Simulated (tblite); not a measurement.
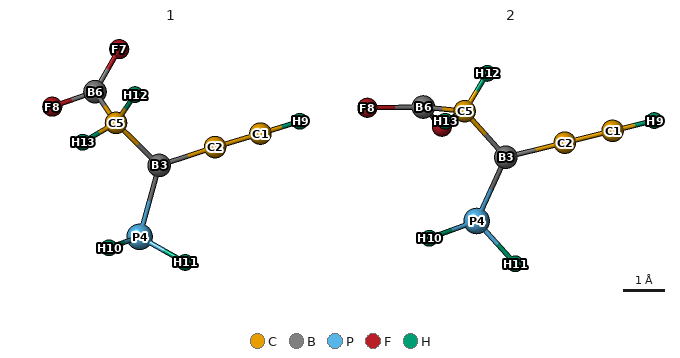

Two geometries of C$_{3}$H$_{5}$B$_{2}$F$_{2}$P, drawn at one scale. One is the start of a relaxation, the other its converged end. Style: ball-and-stick. Shown at a tilt.

Level of theory: tblite 0.8.0, GFN2-xTB geometry optimisation, gas phase. 

**Which geometry has the lower energy?**

Structure 1 is the relaxed one. The largest move after the best rigid fit is that of F7, 2.12 Å. By element the largest moves are F 2.12 Å, H 0.91 Å, C 0.61 Å, P 0.50 Å, B 0.48 Å. Among the contacts that change: B6–F8 1.455 → 1.320 Å, B6–F7 1.450 → 1.320 Å, P4–H10 1.465 → 1.384 Å, P4–H11 1.443 → 1.384 Å. Bond angles that change, for instance: H10–P4–H11 111.1° → 95.4°, B3–P4–H11 113.0° → 99.0°, B3–P4–H10 109.7° → 99.5°. Among other motions, groups turn about B3–C5 by about 50°. Over 157 geometry steps the energy falls by 154.5 kJ/mol. Cost: 2.4 s on 1 thread of Intel(R) Xeon(R) Processor @ 2.50GHz, on a shared host.
